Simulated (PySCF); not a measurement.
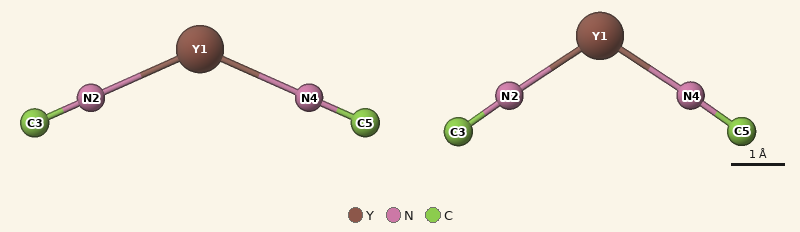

Two geometries of YC$_{2}$N$_{2}$ (charge +1), drawn at one scale. One is the start of a relaxation, the other its converged end. The picture is a ball-and-stick view, seen face on.

The calculation used RKS PBE0, Y def2-SVP with ECP28, N def2-SVP, C def2-SVP; non-relativistic Hamiltonian with scalar-relativistic core potentials; density fitting in PySCF. Settings: symmetry kept (C2v).

Which of the two is the end point?

Answer. The right one is the relaxed one. Over 14 geometry steps the energy falls by 0.724 eV. The largest force component goes from 4 to 0.0022 eV/Å. The largest moves after the best rigid fit, 0.48 Å, are those of C3 and C5. By element the largest moves are C 0.48 Å, N 0.36 Å, Y 0.25 Å. Some distances before and after: Y1–N2 2.288 → 2.080 Å, N2–C3 1.180 → 1.198 Å. Bond angles that change, for instance: N2–Y1–N4 131.8° → 113.0°. The run took 24 s on 2 threads of Arm Neoverse V2, with other jobs on the host, peak memory 0.57 GiB.
